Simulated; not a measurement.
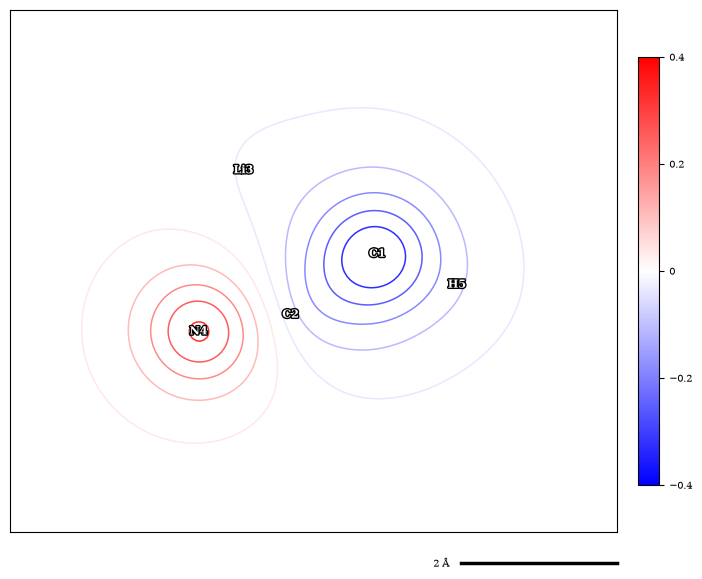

C₂HLiN (doublet). The LUMO (β) on a plane 0.8 Å above the molecular plane (values in Å⁻³ᐟ²; the overall sign is arbitrary).

Geometry: PBE0-D3(BJ)/def2-SVP.

All numbers below come from isolated molecule in a Gaussian basis; Kohn-Sham density functional theory, functional PBE0.

```yaml
atoms:
  - { symbol: C, position_ang: [-1.2011, 1.9609, 1.7328] }
  - { symbol: C, position_ang: [-1.9609, 0.8803, 1.4171] }
  - { symbol: Li, position_ang: [-1.7530, 1.9284, -0.2165] }
  - { symbol: N, position_ang: [-2.6010, 0.1730, 0.6873] }
  - { symbol: H, position_ang: [-0.8083, 2.1533, 2.7330] }
```

> What is the character of this orbital?

It lies mainly on C1 (about 45 %), N4 (about 30 %) and C2 (about 15 %); it changes sign across the molecular plane (π type); π-bonding across C1–C2; π-antibonding (a node) across C2–N4. Its energy is −2.23 eV.

Run time: the run behind this (5 atoms in its input) took 5.7 s of wall time on one thread of Arm Neoverse V1. The host was shared, so the time is rough. The program was a development build.
